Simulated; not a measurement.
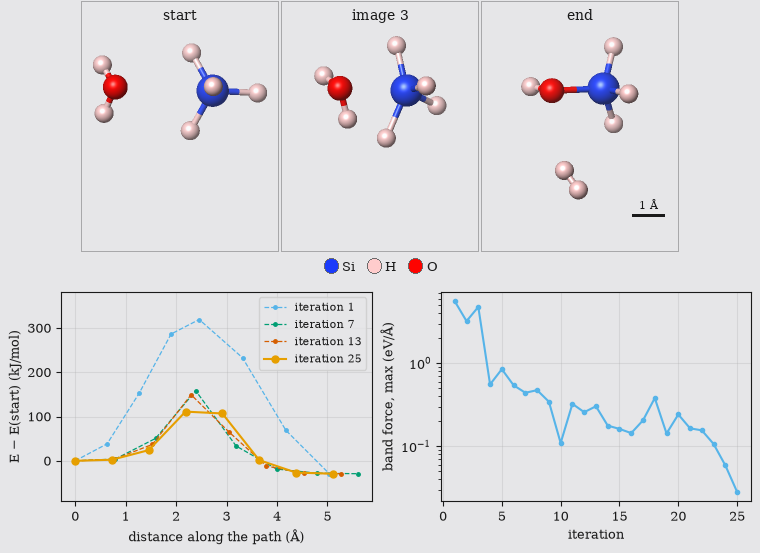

A search for the minimum-energy path of SiH6O, made up at the start of SiH₄ and H$_{2}$O by the nudged elastic band. Images are numbered from 0 (start) to 7 (end). The plot follows the band through its iterations. The picture is a ball-and-stick view, seen at a tilt.

Theory: RKS revPBE-D4/def2-SVPD. Settings: 6 movable images; no climbing image; force threshold 0.05 eV/Å; iteration limit 60; starting path through a guess of the saddle point.

How did the profile develop, and is the result final?

The run is converged, with reservations. The band converged in 25 iterations. The largest component of the band force went from 5.6 to 0.028 eV/Å. No image climbed, so unless symmetry puts the highest image on the saddle point, the true maximum along this path can be higher. The first iteration put the highest image at 319.2 kJ/mol. The highest point, image 3, lies 111.1 kJ/mol above the start and 140.2 kJ/mol above the end; the end is at −29.1 kJ/mol relative to the start.

Limits of the set-up: the start holds two separate molecules, 3.0 Å apart at their closest, whose relative position is a soft coordinate.

The run took 2.5 min on 2 threads of Arm Neoverse V2 (shared host), peak memory 0.14 GiB.
